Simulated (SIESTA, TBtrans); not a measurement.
# Transport through 17 atomic layers of CdS(001), S-terminated, between Au(100) leads (relaxed at zero bias, lead layers held), part 3 of 3

Which level of theory is enough for the transmission of 17 atomic layers of CdS(001), S-terminated, between Au(100) leads (relaxed at zero bias, lead layers held)? The current runs along the third cell vector; the first and last atoms are layers of the leads.

SIESTA 5.4.2 and TBtrans 5.4.2; PBE, numerical atomic orbitals (DZP), PseudoDojo norm-conserving files converted to PSML; other levels are named step by step (the session's first sound run).

So far, conductance (G₀): step 5 (transmission at zero bias, case PBE, DZP, periodic) 3.4e-4. Also open channels of the lead: step 5 1.92.

### 7. Transmission at zero bias, case basis SZP

This step: PBE, numerical atomic orbitals (SZP), PseudoDojo norm-conserving files converted to PSML; Hamiltonian of the periodic cell between leads' self-energies (TBtrans 5.4.2).

TBT.fdf reads:

```
TS.Voltage 0 eV
TBT.HS DEV.TSHS
%block TBT.k
  12 0 0 0.0
  0 12 0 0.0
  0 0 1 0.0
%endblock TBT.k
%block TBT.Contour.line
  from -1.02 eV to 1.02 eV
  delta 0.04 eV
  method mid-rule
%endblock TBT.Contour.line
TBT.T.Bulk true
TBT.DOS.Gf true
TBT.T.Eig 0
TBT.Elecs.Eta 0.0001 eV
%include DEV.fdf
```

The run is started by

```sh
$ OMP_NUM_THREADS=1 mpirun -n 4 tbtrans TBT.fdf > szp.tbt0.out
```

Output:

```text
[set-up: chosen lines alone; mixer, timer, moment and ruler lines and repeats of a warning are left out throughout]
                           *  WELCOME TO TBtrans  *
reinit: Reading from file TBT.fdf
reinit: System Label: DEV
tbt: Number of transport k-points = 74
tbt: Electronic temperature (reference)             =  300.0000 K
tbt: No applied bias
tbt:           >> Electrodes <<
tbt: >> Left
tbt:   Chemical shift                               =    0.000000 eV
tbt:   Electronic temperature                       =  300.000000 K
[...]
tbt:   Electronic temperature                       =  300.000000 K
tbt:   Electrode self-energy imaginary Eta          =  0.1000E-03 eV
ts:              >> TBtrans contour <<
 Left principal cell is perfect!
 Right principal cell is perfect!
Region (27): [A]-device
  [ 9 -- 35 ]
  [ 1 -- 8 ]
  [ 9 -- 14 ]
  [ 36 -- 43 ]
  [ 30 -- 35 ]
Region (6): [TRI] device region
tbt: [memory] sum of electrode and sparse: 6.232 MB
tbt: Estimated file size of DEV.TBT.nc: 7.581 MB
[...]
Currents (ensure entire Fermi function window):
Left -> Right, V [V] / I [A]:  0.00000     V /  0.00000     A
Left -> Right, V [V] / P [W]:  0.00000     V /  0.00000     W
```

It took 1.8 min on 4 MPI ranks of Arm Neoverse V2, shared host; peak memory 0.19 GiB.

This step gave:

* transmission at the Fermi level: 6.50e-5
* open channels of the lead: 1.868
* conductance: 6.65e-5 G₀
* conductance per area: 2.96e10 S/m²
* thermopower: -23.18 μV/K

One spin. The transmission by energy, zero at the Fermi level:

```tsv
energy (eV)	transmission
-1.000	8.4e-4
-0.920	4.9e-4
-0.800	9.4e-5
-0.720	6.7e-5
-0.600	4.9e-5
-0.520	4.3e-5
-0.400	3.9e-5
-0.320	3.9e-5
-0.200	4.3e-5
-0.120	4.8e-5
0.000	6.5e-5
0.120	1.0e-4
0.200	1.5e-4
0.320	3.2e-4
0.400	6.3e-4
0.480	0.00159
0.600	0.00723
0.720	0.00608
0.800	0.0193
0.840	0.0292
0.880	0.0221
1.000	0.0165
```

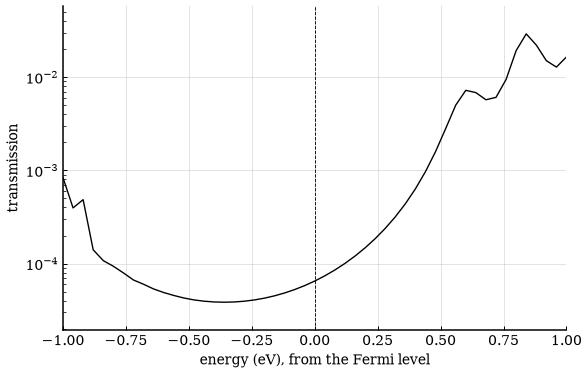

Transmission, plotted against energy.

The conductance is 6.6e-5 G0, 0.20 times that of the case PBE, DZP, periodic. The thermopower is negative, since T(E) rises through the Fermi level. A single transverse k-point gives 84 % of T at the Fermi level, so the value hangs on the mesh. Per area that is a resistance of 33.8 Ω µm².

### 8. Levels compared

This step: transmission of one junction over levels of basis, functional and code, with cost (SIESTA post-processed).

The levels are set side by side. They share one geometry, unless a row names other leads, so they differ by the settings that each row names.

Times from shared hosts. Ladder, by row:

```tsv
level	program	T at E_F, sum over listed spins	conductance (G0)	r.m.s. of T(E) from the first row	core-minutes, all zero-bias steps
PBE, DZP, periodic	TBtrans	3.22e-4	3.40e-4	0	62.1
basis SZP	TBtrans	6.50e-5	6.65e-5	0.006442	20.85
```

1e-10 stands for smaller values and for energies where a level's lead has no channel. Transmission against energy, zero at the Fermi level:

```tsv
energy (eV)	PBE, DZP, periodic	basis SZP
-1.000	6.8e-4	8.4e-4
-0.920	0.00173	4.9e-4
-0.800	2.6e-4	9.4e-5
-0.720	2.0e-4	6.7e-5
-0.600	1.4e-4	4.9e-5
-0.520	1.3e-4	4.3e-5
-0.400	1.2e-4	3.9e-5
-0.320	1.3e-4	3.9e-5
-0.200	1.6e-4	4.3e-5
-0.120	2.0e-4	4.8e-5
0.000	3.2e-4	6.5e-5
0.120	6.8e-4	1.0e-4
0.200	0.00137	1.5e-4
0.320	0.00517	3.2e-4
0.400	0.00756	6.3e-4
0.480	0.00676	0.00159
0.600	0.0272	0.00723
0.640	0.0280	0.00683
0.720	0.0162	0.00608
0.800	0.0227	0.0193
0.840	0.0401	0.0292
0.880	0.0297	0.0221
1.000	0.0296	0.0165
```

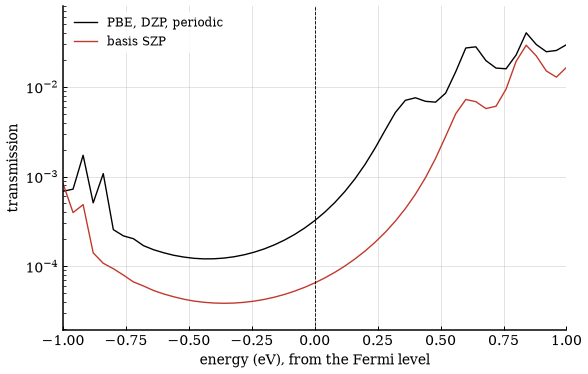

Transmission against energy.

### 9. Summary of results

| Quantity | Value |
| --- | --- |
| conductance, PBE, DZP, periodic | 3.4e-4 G₀ |
| conductance, basis SZP | 6.6e-5 G₀ |
| largest force component left on a free atom in the relaxation shown, at its settings | 0.0906 eV/Å |

What this shows: The conductance is 3.4e-4 G0 by PBE, DZP, periodic and spans 6.6e-5 (basis SZP) to 3.4e-4 G0 (PBE, DZP, periodic) over the 2 levels of the ladder counted here; side tests aren't counted. So the choice decides the result. In the case PBE, DZP, periodic the junction passes 0.018 % of what the lead's channels allow, which is tunnelling. Among rungs that give a conductance the cost spans 21 to 62 core-minutes on shared hosts, where costs within about 30 % count as alike and the number of cycles enters too; no other level comes within 10 % of the conductance by PBE, DZP, periodic. The transverse mesh and the energy step were not refined, so the conductance is not shown to be converged. The barrier is strained to the lead's lattice, with one termination and registry; semilocal functionals give it too small a gap. Spin-orbit coupling is left out. Of the session's 8 records, 1 is not shown: repeated electrode runs and relaxations, cycles of the same form as earlier ones, some side tests of settings, or summaries that rest on unsound runs.

[Logs are printed without paths, hosts, clocks, repeated set-up lines and the standing remarks that a program may print on its own settings, such as how far it seeks lower states.]

[Hosts, paths, dates, database ids (printed as entryN), source tags and the programs' standing remarks are cut or masked in the printed files.]

[The hand estimate by Mott's formula is printed only where it lies within 25 % of the full integral.]
